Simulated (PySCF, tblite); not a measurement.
**C5H14OSeSi: geometry, infrared bands and NMR shifts**

Aim: predict the infrared bands and NMR shifts of C5H14OSeSi (`CC[C@@](C)(O)C[SiH2][SeH]`).

The runs use tblite 0.8.0 and PySCF 2.14.0, with density-fitted response routines of our own; the level of theory stands in each step. All values are computed, except where a source is named. Atoms are numbered from 0 throughout.

## 1. Starting geometry

22 atoms, charge 0, multiplicity 1; geometry from: force field or distance geometry start.

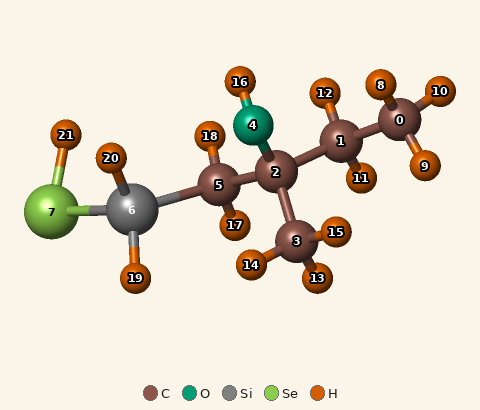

The starting geometry (carbon brown, oxygen teal, silicon grey, selenium green, hydrogen orange), atoms numbered.

## 2. Optimising the geometry with GFN2-xTB

Job settings and geometry (Å):

```
{"job": {"kind": "relax", "xc": "GFN2-xTB", "basis": "xTB"}, "charge": 0, "multiplicity": 1}
C     -2.670400    -0.212700     0.925400
C     -1.480600    -0.638200     0.073200
C     -0.254100     0.327500     0.159000
C     -0.645300     1.702500    -0.464100
O      0.108300     0.532800     1.506700
C      0.913800    -0.294400    -0.640500
Si     2.562300     0.614100    -0.450500
Se     4.209600    -0.601600    -1.452100
H     -2.372000    -0.015900     1.977400
H     -3.161800     0.693900     0.503600
H     -3.438500    -1.024500     0.927300
H     -1.808000    -0.763400    -0.971700
H     -1.166600    -1.646700     0.450700
H     -0.981900     1.574300    -1.508800
H      0.213500     2.401700    -0.439000
H     -1.454100     2.181600     0.143100
H      0.360900    -0.344100     1.885200
H      0.670600    -0.347800    -1.720300
H      1.094600    -1.331000    -0.283700
H      2.502600     1.936400    -1.076200
H      2.880700     0.766800     0.984200
H      3.906100    -1.794000    -0.529900
```

The run is started by

```
$ OMP_NUM_THREADS=1 python probes_run.py task.json out
```

This one command runs all jobs of the session in turn.

Log:

```text
step      E/eV     max force
  0    -730.19977    1.206
  1    -730.33943    0.890
  2    -730.41431    0.456
  3    -730.43168    0.272
  4    -730.44420    0.318
  5    -730.45487    0.308
  6    -730.46725    0.258
  7    -730.47368    0.177
  8    -730.47640    0.103
  9    -730.47753    0.079
 10    -730.47856    0.070
 11    -730.47963    0.075
 12    -730.48066    0.088
 13    -730.48160    0.090
 14    -730.48245    0.064
 15    -730.48318    0.073
 16    -730.48380    0.065
 17    -730.48436    0.055
 18    -730.48488    0.047
 19    -730.48533    0.041
 20    -730.48572    0.038
 21    -730.48608    0.044
 22    -730.48648    0.047
 23    -730.48690    0.045
 24    -730.48728    0.040
 25    -730.48757    0.035
 26    -730.48780    0.034
 27    -730.48802    0.035
 28    -730.48826    0.034
 29    -730.48850    0.033
 30    -730.48872    0.032
 31    -730.48890    0.028
 32    -730.48906    0.026
 33    -730.48921    0.034
 34    -730.48936    0.036
 35    -730.48949    0.026
 36    -730.48961    0.026
 37    -730.48972    0.024
 38    -730.48987    0.031
 39    -730.49006    0.032
 40    -730.49026    0.031
 41    -730.49045    0.029
 42    -730.49060    0.031
 43    -730.49074    0.034
 44    -730.49090    0.036
 45    -730.49108    0.034
 46    -730.49128    0.031
 47    -730.49153    0.039
 48    -730.49181    0.039
 49    -730.49207    0.031
 50    -730.49228    0.028
 51    -730.49243    0.025
 52    -730.49257    0.029
 53    -730.49272    0.033
 54    -730.49285    0.026
 55    -730.49296    0.022
 56    -730.49308    0.028
 57    -730.49322    0.036
 58    -730.49338    0.040
 59    -730.49352    0.033
 60    -730.49366    0.025
 61    -730.49382    0.025
 62    -730.49397    0.034
 63    -730.49409    0.026
 64    -730.49418    0.021
 65    -730.49426    0.021
 66    -730.49439    0.029
 67    -730.49455    0.038
 68    -730.49471    0.030
 69    -730.49483    0.024
 70    -730.49493    0.026
 71    -730.49507    0.033
 72    -730.49529    0.046
 73    -730.49553    0.041
 74    -730.49573    0.029
 75    -730.49588    0.025
 76    -730.49601    0.030
 77    -730.49617    0.045
 78    -730.49638    0.052
 79    -730.49666    0.046
 80    -730.49696    0.037
 81    -730.49726    0.041
 82    -730.49763    0.048
 83    -730.49817    0.067
 84    -730.49880    0.076
 85    -730.49955    0.071
 86    -730.50022    0.062
 87    -730.50097    0.055
 88    -730.50160    0.059
 89    -730.50251    0.063
 90    -730.50318    0.071
 91    -730.50372    0.062
 92    -730.50427    0.048
 93    -730.50502    0.052
 94    -730.50559    0.073
 95    -730.50622    0.072
 96    -730.50698    0.057
 97    -730.50778    0.054
 98    -730.50861    0.054
 99    -730.50927    0.078
100    -730.50991    0.081
101    -730.51073    0.060
102    -730.51194    0.051
103    -730.51320    0.060
104    -730.51431    0.098
105    -730.51589    0.108
106    -730.51718    0.076
107    -730.51866    0.073
108    -730.51952    0.119
109    -730.52122    0.106
110    -730.52394    0.094
111    -730.52653    0.121
112    -730.52845    0.094
113    -730.53052    0.091
114    -730.53248    0.099
115    -730.53452    0.097
116    -730.53649    0.079
117    -730.53843    0.087
118    -730.53952    0.069
119    -730.54070    0.078
120    -730.54150    0.073
121    -730.54212    0.058
122    -730.54265    0.051
123    -730.54329    0.064
124    -730.54409    0.080
125    -730.54507    0.085
126    -730.54605    0.064
127    -730.54683    0.050
128    -730.54744    0.055
129    -730.54802    0.053
130    -730.54864    0.054
131    -730.54919    0.044
132    -730.54952    0.034
133    -730.54972    0.027
134    -730.54988    0.028
135    -730.55006    0.028
136    -730.55023    0.026
137    -730.55036    0.029
138    -730.55051    0.031
139    -730.55069    0.032
140    -730.55090    0.031
141    -730.55106    0.027
142    -730.55119    0.022
143    -730.55129    0.021
144    -730.55138    0.022
145    -730.55145    0.015
146    -730.55149    0.011
147    -730.55151    0.009
```

Hardware: 1 thread of Arm Neoverse V2, shared host.

Relaxation path: (not every step is listed)

```
step  energy from step 0 (eV)  largest force (eV/Å)
   0                   0.0000                1.2062
   1                  -0.1397                0.8898
   2                  -0.2145                0.4559
   3                  -0.2319                0.2718
   4                  -0.2444                0.3178
   5                  -0.2551                0.3085
   6                  -0.2675                0.2580
   7                  -0.2739                0.1771
   8                  -0.2766                0.1031
  21                  -0.2863                0.0436
  34                  -0.2896                0.0357
  47                  -0.2918                0.0385
  60                  -0.2939                0.0255
  73                  -0.2958                0.0415
  86                  -0.3005                0.0617
  99                  -0.3095                0.0784
 112                  -0.3287                0.0935
 125                  -0.3453                0.0850
 138                  -0.3507                0.0310
 142                  -0.3514                0.0216
 143                  -0.3515                0.0214
 144                  -0.3516                0.0217
 145                  -0.3517                0.0154
 146                  -0.3517                0.0111
 147                  -0.3517                0.0094
```

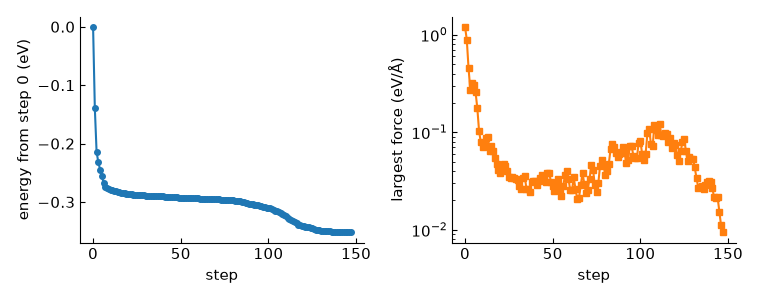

Energy and force, step by step.

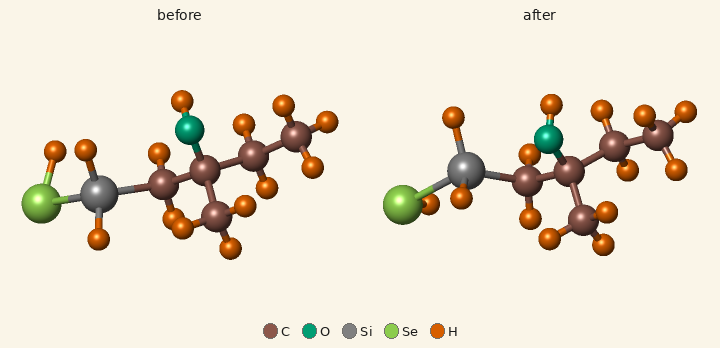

The geometry before (left) and after (right).

Close pairs (by a distance rule), those that changed most:

```
   bond  before (Å)  after (Å)  change (Å)
Se7–H21       1.538      1.431      -0.106
Si6–Se7       2.279      2.317      +0.038
 C3–H15       1.119      1.086      -0.033
  C2–C3       1.559      1.526      -0.033
 C0–H10       1.118      1.087      -0.030
  C0–H9       1.114      1.086      -0.028
  C1–C2       1.563      1.535      -0.028
 C1–H12       1.122      1.096      -0.026
```

The next job starts from the end point, and lists it.

## 3. Harmonic vibrations with GFN2-xTB

Job settings and geometry (Å):

```
{"job": {"kind": "ir", "xc": "GFN2-xTB", "basis": "xTB"}, "charge": 0, "multiplicity": 1}
C     -2.619606    -0.079973     0.963576
C     -1.404695    -0.685230     0.266597
C     -0.253547     0.306053     0.043262
C     -0.699114     1.532138    -0.749061
O      0.234155     0.796791     1.296987
C      0.926073    -0.372515    -0.660536
Si     2.483140     0.428198     0.086587
Se     4.249236    -0.138233    -1.302363
H     -2.319414     0.455374     1.861900
H     -3.140354     0.611643     0.307590
H     -3.314995    -0.866248     1.247454
H     -1.701553    -1.095845    -0.700368
H     -1.022520    -1.514908     0.872178
H     -1.191040     1.229132    -1.668965
H      0.166964     2.141044    -0.990711
H     -1.381174     2.133107    -0.155183
H      0.190299     0.086011     1.944722
H      0.859875    -0.251528    -1.740647
H      0.929131    -1.446314    -0.459635
H      2.513013     1.882669     0.071095
H      2.836060    -0.151547     1.383110
H      3.649653    -1.282494    -1.918436
```

Log:

```text
mode    cm-1     km/mol
  1      35.9     14.72
  2      57.9      5.17
  3      70.1     10.41
  4      98.3      6.99
  5     116.4      1.22
  6     141.3     20.51
  7     184.9      1.44
  8     212.0      8.18
  9     263.5      8.76
 10     312.5    154.95
 11     339.5     11.94
 12     362.2     94.23
 13     375.5     55.18
 14     411.8      2.08
 15     436.2     34.93
 16     444.8     12.68
 17     551.8     35.58
 18     567.4      2.40
 19     656.4      2.97
 20     725.6    163.61
 21     752.5    314.62
 22     768.7    133.25
 23     784.0     67.01
 24     795.6     30.12
 25     823.2      6.11
 26     942.7     18.50
 27     956.8     15.52
 28    1012.3     36.51
 29    1025.9      5.06
 30    1077.7      3.33
 31    1092.4      1.28
 32    1126.4     31.56
 33    1161.4     33.20
 34    1186.9     67.74
 35    1237.0     37.37
 36    1262.1     40.31
 37    1324.5     34.22
 38    1344.9      1.42
 39    1399.9     14.44
 40    1415.9      1.58
 41    1465.7      0.67
 42    1479.1      0.86
 43    1489.0      3.42
 44    1495.1      1.66
 45    1499.3      3.12
 46    1513.7      1.11
 47    2104.1    374.80
 48    2242.9    245.53
 49    2322.2    216.43
 50    2932.7     41.37
 51    2957.1     44.85
 52    2985.7     20.68
 53    3000.5     25.90
 54    3033.9     32.05
 55    3038.5     35.99
 56    3045.5     24.15
 57    3051.8     16.23
 58    3055.2     39.84
 59    3059.9     18.94
 60    3547.4     17.78
```

Hardware: 1 thread of Arm Neoverse V2, shared host.

The strongest bands and the atoms that carry them (share of the mass-weighted mode):

```
cm⁻¹  km/mol                                  atoms
 312   154.9             Si6 27 %, O4 22 %, C0 12 %
 362    94.2            Si6 24 %, H16 17 %, C0 15 %
 726   163.6                     H20 44 %, H19 38 %
 752   314.6                     H20 44 %, H19 41 %
 769   133.2  C5 36 %, H18 20 %, Si6 18 %, H20 10 %
2104   374.8                               H21 98 %
2243   245.5                               H20 97 %
2322   216.4                               H19 97 %
```

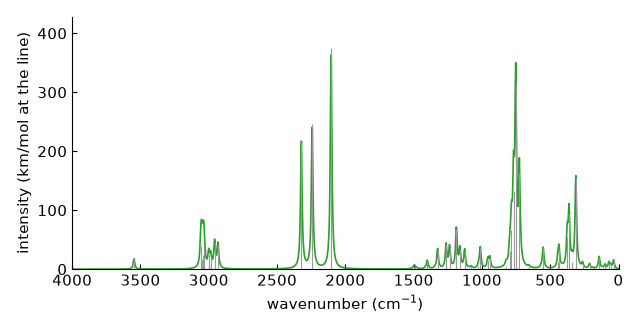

The infrared spectrum from these modes, unscaled. Lines are broadened to a width of 14 cm⁻¹ (Lorentzian).

## 4. Nuclear shieldings: PBE0/pcSseg-1

Settings changed since step 3:

```diff
@@ -1,2 +1,2 @@
-{"job": {"kind": "ir", "xc": "GFN2-xTB", "basis": "xTB"}, "charge": 0, "multiplicity": 1}
+{"job": {"kind": "nmr", "xc": "PBE0", "basis": "pcSseg-1"}, "charge": 0, "multiplicity": 1}
 C     -2.619606    -0.079973     0.963576
```

Method: GIAO PBE0/pcSseg-1 NMR shielding, non-relativistic, gas phase.

Log:

```text
coarse grid: 79432 points
cycle   1  E = -2964.1188495507  dE = -3.124e-01  |g| = 9.406e-01  |ddm| = 4.122e+00
cycle   2  E = -2964.0584588944  dE =  6.039e-02  |g| = 9.760e-01  |ddm| = 1.389e+00
cycle   3  E = -2964.2214310722  dE = -1.630e-01  |g| = 2.345e-01  |ddm| = 9.965e-01
cycle   4  E = -2964.2300757523  dE = -8.645e-03  |g| = 5.417e-02  |ddm| = 2.048e-01
cycle   5  E = -2964.2306732415  dE = -5.975e-04  |g| = 1.352e-02  |ddm| = 5.511e-02
cycle   6  E = -2964.2307131720  dE = -3.993e-05  |g| = 2.027e-03  |ddm| = 1.336e-02
cycle   7  E = -2964.2307140212  dE = -8.492e-07  |g| = 1.003e-03  |ddm| = 3.484e-03
final grid: 167456 points
cycle   8  E = -2964.2306418508  dE = -1.553e-09  |g| = 1.284e-03  |ddm| = 4.104e-03
cycle   9  E = -2964.2306415347  dE =  3.161e-07  |g| = 1.716e-03  |ddm| = 3.210e-03
cycle  10  E = -2964.2306422530  dE = -7.183e-07  |g| = 6.226e-05  |ddm| = 1.854e-03
cycle  11  E = -2964.2306422540  dE = -9.877e-10  |g| = 1.322e-05  |ddm| = 7.144e-05
converged SCF energy = -2964.2306422540

GIAO shielding tensors (ppm)
atom      isotropic    diamagn.    paramagn.     s11        s22        s33       span
  0 C      176.292     246.214     -69.922    166.885    175.052    186.941     20.056
  1 C      142.652     249.016    -106.364    125.784    134.195    167.976     42.192
  2 C      114.017     247.579    -133.562     93.608    102.521    145.922     52.315
  3 C      160.529     248.836     -88.308    137.229    160.540    183.816     46.587
  4 O      234.788     393.271    -158.483    197.129    229.333    277.903     80.774
  5 C      145.014     254.987    -109.974    106.328    132.314    196.399     90.070
  6 Si     402.460     877.565    -475.106    389.908    395.304    422.166     32.258
  7 Se    2263.191    3000.449    -737.258   2023.221   2190.224   2576.129    552.908
  8 H       30.517      30.397       0.119     25.531     30.377     35.643     10.112
  9 H       30.610      29.791       0.819     25.431     29.658     36.740     11.309
 10 H       30.738      27.932       2.806     25.737     27.795     38.682     12.945
 11 H       29.986      32.970      -2.985     25.529     29.986     34.442      8.913
 12 H       30.531      33.933      -3.403     25.461     31.613     34.517      9.056
 13 H       31.011      32.067      -1.055     27.623     28.070     37.342      9.719
 14 H       29.884      31.728      -1.844     25.149     30.389     34.114      8.965
 15 H       30.253      31.803      -1.550     25.549     29.197     36.015     10.467
 16 H       31.072      36.335      -5.263     24.844     27.640     40.733     15.889
 17 H       30.217      33.885      -3.668     25.530     30.331     34.789      9.260
 18 H       30.005      34.233      -4.228     25.370     31.503     33.141      7.771
 19 H       26.580      28.654      -2.074     21.721     27.010     31.010      9.289
 20 H       26.554      28.977      -2.423     20.555     27.459     31.649     11.094
 21 H       32.212      31.068       1.144     21.583     28.247     46.807     25.224
```

Run time: 58 s. Hardware: 1 thread of Arm Neoverse V2, shared host; peak memory 1 GiB.

The references, computed at this level on geometries of the same kind, shield at (ppm): 1H TMS 31.72, 13C TMS 186.9, 29Si TMS 349.2, 17O H2O 336.1, 77Se Me2Se 1758. Their shielding less the atom's gives the shift. The references are single molecules in the gas phase, so shifts against H2O, NH3, PH3, H3PO4 or CFCl3 are not on the usual liquid scales and can be off by tens of ppm. Atoms listed in one row are averaged.

```
        atoms                               environment  σ (ppm)  δ (ppm)
           C2  fully substituted sp3 carbon bonded to O    114.0     72.9
           C1                                   sp3 CH2    142.7     44.3
           C5                      sp3 CH2 bonded to Si    145.0     41.9
           C3                             methyl carbon    160.5     26.4
           C0                             methyl carbon    176.3     10.6
          H20     hydrogen on a silicon bonded to C, Se    26.55     5.16
          H19     hydrogen on a silicon bonded to C, Se    26.58     5.14
          H11                    hydrogen on an sp3 CH2    29.99     1.73
          H18       hydrogen on an sp3 CH2 bonded to Si    30.00     1.71
          H17       hydrogen on an sp3 CH2 bonded to Si    30.22     1.50
H13, H14, H15               hydrogen on a methyl carbon    30.38     1.33
          H12                    hydrogen on an sp3 CH2    30.53     1.19
  H8, H9, H10               hydrogen on a methyl carbon    30.62     1.10
          H16             hydrogen on an alcohol oxygen    31.07     0.64
          H21       hydrogen on a selenium bonded to Si    32.21    -0.50
           O4                            alcohol oxygen    234.8    101.3
          Si6              silicon bonded to C, Se, 2 H    402.5    -53.3
          Se7                  selenium bonded to Si, H     2263     -505
```

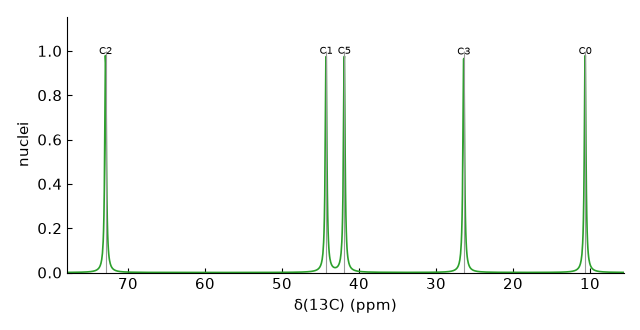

13C lines at the computed shifts, without couplings. Lines are broadened to a width of 0.25 ppm (Lorentzian).

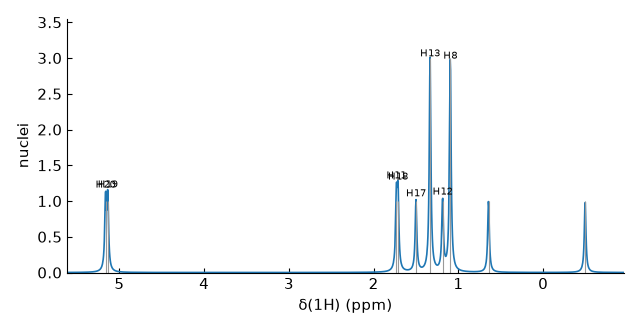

1H lines at the computed shifts, without couplings. Lines are broadened to a width of 0.02 ppm (Lorentzian).

Charges from the same density, by scheme (e):

```
atoms  Mulliken    IAO  Hirshfeld  ESP fit
   C0     -0.25  -0.42      -0.12    -0.29
   C1     -0.19  -0.26      -0.07    -0.10
   C2     -0.24   0.24       0.09     0.96
   C3     -0.14  -0.42      -0.12    -0.48
   O4     -0.43  -0.54      -0.18    -0.73
   C5     -0.43  -0.55      -0.17    -1.23
  Si6      0.70   0.66       0.28     0.53
  Se7     -0.48  -0.29      -0.15    -0.40
```

Hirshfeld charges:

C0 -0.12; C1 -0.07; C2 0.09; C3 -0.12; O4 -0.18; C5 -0.17; Si6 0.28; Se7 -0.15; H8 0.04; H9 0.04; H10 0.04; H11 0.04; H12 0.04; H13 0.05; H14 0.04; H15 0.04; H16 0.16; H17 0.04; H18 0.04; H19 -0.07; H20 -0.09; H21 0.02

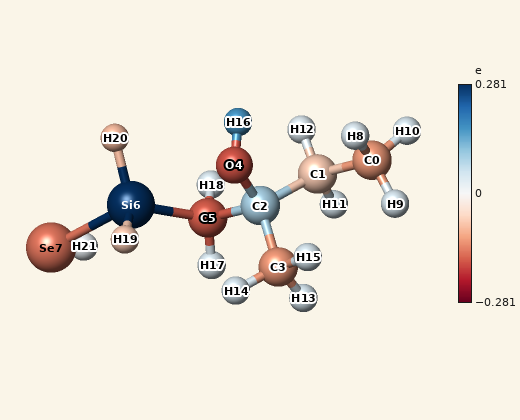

Hirshfeld charges, as colours on the atoms.

Mayer bond orders: C0–C1 1.06, C1–C2 1.01, C2–C3 0.99, C2–O4 0.88, C2–C5 0.98, C5–Si6 0.90, Si6–Se7 0.89.

## 5. Results

```
                                                              quantity                                                            value
                             strongest single infrared mode (GFN2-xTB)                                            2104 cm⁻¹, 375 km/mol
                                          zero-point energy (GFN2-xTB)                                                   110.3 kcal/mol
                                13C shifts against TMS (PBE0/pcSseg-1)                                 72.9, 44.3, 41.9, 26.4, 10.6 ppm
1H shifts against TMS (PBE0/pcSseg-1, means over atoms taken as alike)  5.16, 5.14, 1.73, 1.71, 1.50, 1.33, 1.19, 1.10, 0.64, -0.50 ppm
                                17O shifts against H2O (PBE0/pcSseg-1)                                                        101.3 ppm
                               29Si shifts against TMS (PBE0/pcSseg-1)                                                        -53.3 ppm
                             77Se shifts against Me2Se (PBE0/pcSseg-1)                                                         -505 ppm
```

In words: Over 147 steps the energy fell by 0.352 eV; of the close pairs, Se7–H21 changed most, 1.538 to 1.431 Å. No mode is imaginary among the 60: a minimum at this level. The strongest single mode, at 2104 cm⁻¹, moves mainly H21. Unscaled tight-binding wavenumbers are off by several per cent, some by more. Its intensities can rank the bands wrongly. At PBE0/pcSseg-1: The largest span, 553 ppm, is at Se7, where the paramagnetic term is -737 ppm. Spin-orbit coupling is left out, which matters for shieldings and couplings at and beside the heavy atoms.
